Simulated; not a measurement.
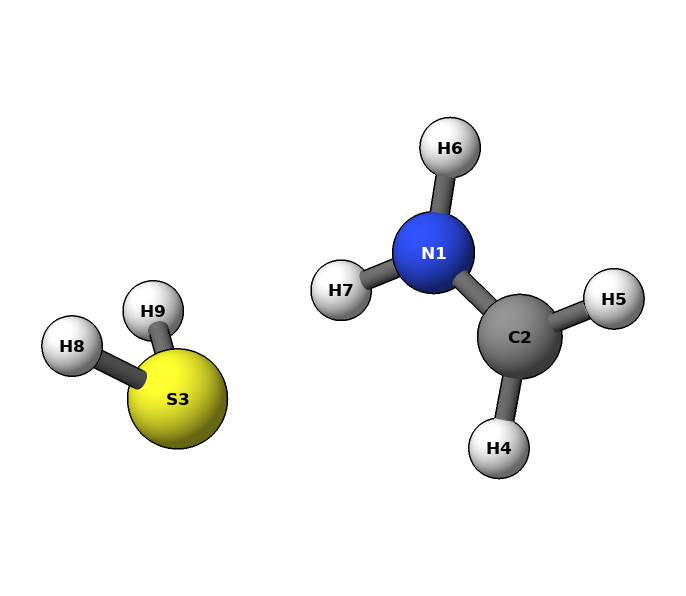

The questions are on Mulliken charges. The species has charge +1 and is a spin singlet. Computed geometry: PBE-D4/def2-SVP optimisation. No frequency run is at hand to confirm it as a minimum. Level of theory: RKS PBE-D4/def2-SVP.

List the Mulliken charges.

```json
{"atom": "N1", "value (e)": "0.04"}
{"atom": "C2", "value (e)": "0.11"}
{"atom": "S3", "value (e)": "−0.08"}
{"atom": "H4", "value (e)": "0.16"}
{"atom": "H5", "value (e)": "0.16"}
{"atom": "H6", "value (e)": "0.21"}
{"atom": "H7", "value (e)": "0.14"}
{"atom": "H8", "value (e)": "0.13"}
{"atom": "H9", "value (e)": "0.13"}
```

Mulliken values depend strongly on the basis set and can even reverse the polarity of a bond.

Timing: the run behind this (9 atoms in its input) needed 43 s (wall time) on 2 threads of Arm Neoverse N1. The host was shared with other jobs. The program was a development build.
